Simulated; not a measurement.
# Run report: GeSi, single-point calculation

The run: single-point calculation of GeSi (P6₃/mmc, 4 atoms in the cell). Method and program: DFT, LDA, plane waves, PAW.

The structure was built on a prototype by a generator. The geometry comes from this level: r2SCAN.

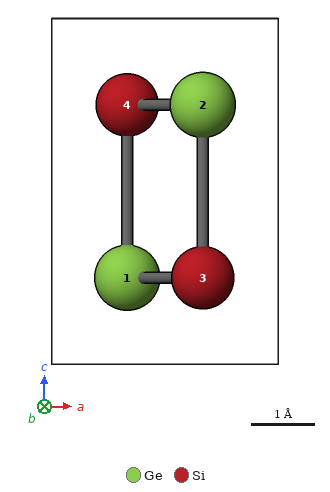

**Figure 1.** The structure (ball-and-stick view of the cell of the calculation, along the b axis; atoms are numbered from 1 in the order of the input). An atom can appear more than once, as a periodic image.

### The input
```yaml
crystal:
  lattice:
    - [4.1812584881, 0.0, 0.0]
    - [-2.090629244, 3.6210760704, 0.0]
    - [0.0, 0.0, 5.5207042665]
  atoms:
    - { symbol: Ge, position: [0.3333333333, 0.6666666667, 0.25] }
    - { symbol: Ge, position: [0.6666666667, 0.3333333333, 0.75] }
    - { symbol: Si, position: [0.6666666667, 0.3333333333, 0.25] }
    - { symbol: Si, position: [0.3333333333, 0.6666666667, 0.75] }
kpoints:
  mp_grid: { grid: [6, 6, 4] }
hamiltonian:
  xc: lda
scf:
  occupations: { method: fermi_dirac, width: 0.02 }
output:
  optics:
    e_range: [12, 0]
    de: 0.05
    sigma: 0.4
    scissors: 0
    scheme: fermi_dirac
    drude_damping: 0.1
    bands: auto
```

Launched with:
```bash
dft run input.yaml --threads 4 --pin off --max-ram 3686MiB --backend cpu --events-out ev --progress --plain --runs-dir out
```

### Log
```
Error: invalid value for `output.optics.e_range`: [12, 0] eV must be finite with min < max
```

### Outcome

| quantity | value |
| --- | --- |
| outcome | refused by the program |
| space group (tolerance 0.01 Å) | P6₃/mmc (194) |
| hardware | 4 threads of Arm Neoverse V2, 24 GiB of memory available, shared host |

### What went wrong

Some settings of this run were drawn to be unusual or wrong. The program refused the input: “invalid value for `output.optics.e_range`: [12, 0] eV must be finite with min < max”

The run behind this (4 atoms in its input) lasted 0.08 s of wall time on 4 threads of Arm Neoverse V2. The machine was shared with other jobs. The program was a development build.
